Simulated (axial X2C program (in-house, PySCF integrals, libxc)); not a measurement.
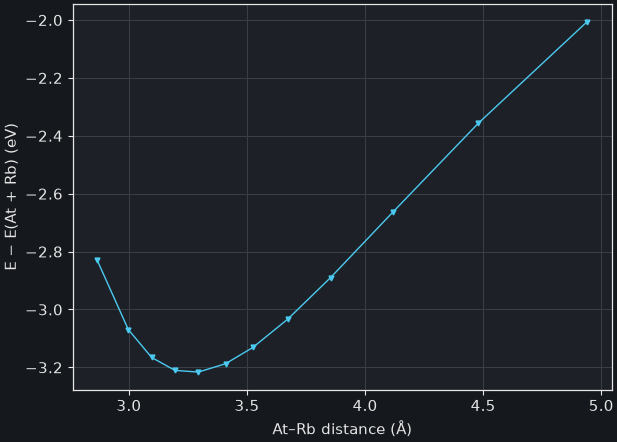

**Figure 1.** Energy at 12 bond lengths, for one set of occupations held fixed; the line joins the points. A polynomial of degree 6 through 9 points gives rₑ = 3.261 Å, ωₑ = 120.6 cm⁻¹, ωₑxₑ = 0.26 cm⁻¹ and Bₑ = 0.02622 cm⁻¹. The minimum lies 3.22 eV below At + Rb, each computed as one determinant at the same level.

AtRb: relativistic diatomic calculation

- system: AtRb, single determinant with M_S = 0 and |Λ| = 0.
- method: PBE0, spin-free X2C-1e, At dyall-cv3z, Rb dyall-cv3z (cores contracted) (axial X2C program (in-house, PySCF integrals, libxc))

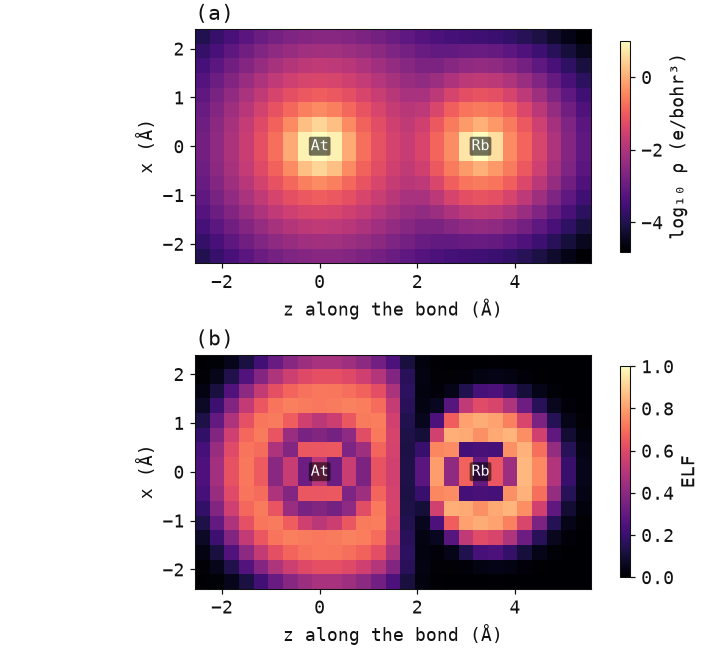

**Figure 2.** (a) electron density on a logarithmic scale; (b) electron localisation function, in a plane that holds the axis, at 3.29 Å, on points 0.3 Å apart (one half computed, the other mirrored); the structure near the nuclei is finer than these points.

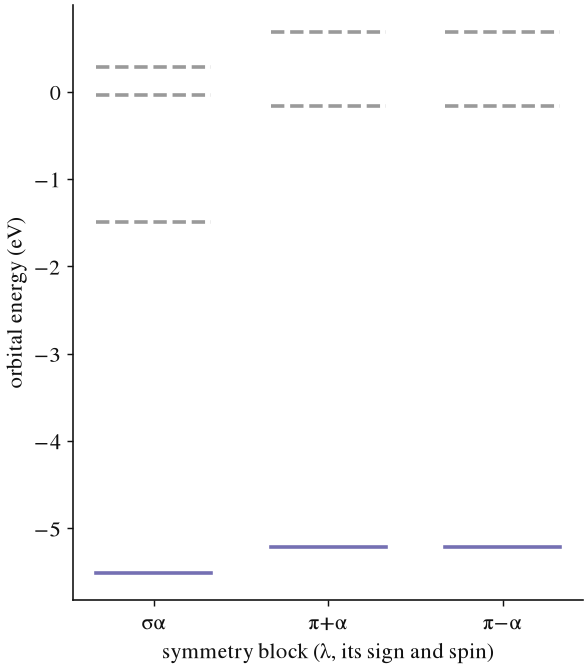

**Figure 3.** Orbital energies near the frontier at 3.29 Å, filled (solid) and empty (dashed); a label such as π−α means λ = −1 and α spin, and the β levels equal the α ones. The highest filled orbital (π+α; 94 % At p, 4 % Rb d) lies at −5.21 eV, the lowest empty one (σα; 80 % Rb s, 17 % Rb p) at −1.49 eV.

These pictures come from the run below.

## Input file
```
{"zs": [85, 37], "q": 0, "bas": ["dyall-cv3z", "dyall-cv3z"], "levels": ["PBE0", "HF", "BHandHLYP", "r2SCAN", "BP86"], "cc": true, "r0": 3.57, "thr": -2.0, "nmax": 140}
```

The line is the task of a batch: nuclear charges, charge, bases, the levels to run, a first guess of the distance and further settings. This report covers PBE0 without spin-orbit coupling. The log is that of the reference distance 3.294 Å, started from orbitals converged before.

The run was one of a batch that the task file lists, launched with:
```bash
python <driver script> task.json out
```

## Output
```
spin-free X2C-1e  PBE0
basis functions 276  fitting functions 1493  grid points 5806
iter        total energy     max residual
   1     -25854.504103852     7.58e-06
   2     -25854.504103853     5.66e-06
converged
one-electron -36371.37516046  Coulomb 10534.03306203  exact exchange -128.64305471  xc functional -393.75948755  nuclear repulsion 505.24053684
```

## The points of the curve

| R (Å) | E (hartree) | dipole (D; origin at the first atom, positive when the second is positive) | highest filled (eV) | lowest empty (eV) |
| --- | --- | --- | --- | --- |
| 2.866 | −25854.489909 | 9.34 | −5.62 | −1.23 |
| 2.998 | −25854.498709 | 9.95 | −5.48 | −1.31 |
| 3.096 | −25854.502251 | 10.41 | −5.39 | −1.37 |
| 3.195 | −25854.503891 | 10.88 | −5.30 | −1.43 |
| 3.294 | −25854.504104 | 11.36 | −5.21 | −1.49 |
| 3.409 | −25854.503042 | 11.92 | −5.11 | −1.57 |
| 3.525 | −25854.500980 | 12.49 | −5.02 | −1.65 |
| 3.673 | −25854.497375 | 13.22 | −4.91 | −1.74 |
| 3.854 | −25854.492105 | 14.13 | −4.78 | −1.86 |
| 4.117 | −25854.483797 | 15.46 | −4.61 | −2.03 |
| 4.480 | −25854.472501 | 17.28 | −4.40 | −2.25 |
| 4.941 | −25854.459595 | 19.51 | −4.17 | −2.50 |

## Summary

| quantity | value |
| --- | --- |
| outcome | converged |
| bond length rₑ | 3.261 Å |
| ωₑ | 120.6 cm⁻¹ |
| energy at the minimum | −25854.50417 hartree |
| depth below the fragments | 3.22 eV |
| hardware | 2 threads of Arm Neoverse V2, 24 GiB of memory available, shared host |
| wall time | 4.5 s (CPU time 9 s) |
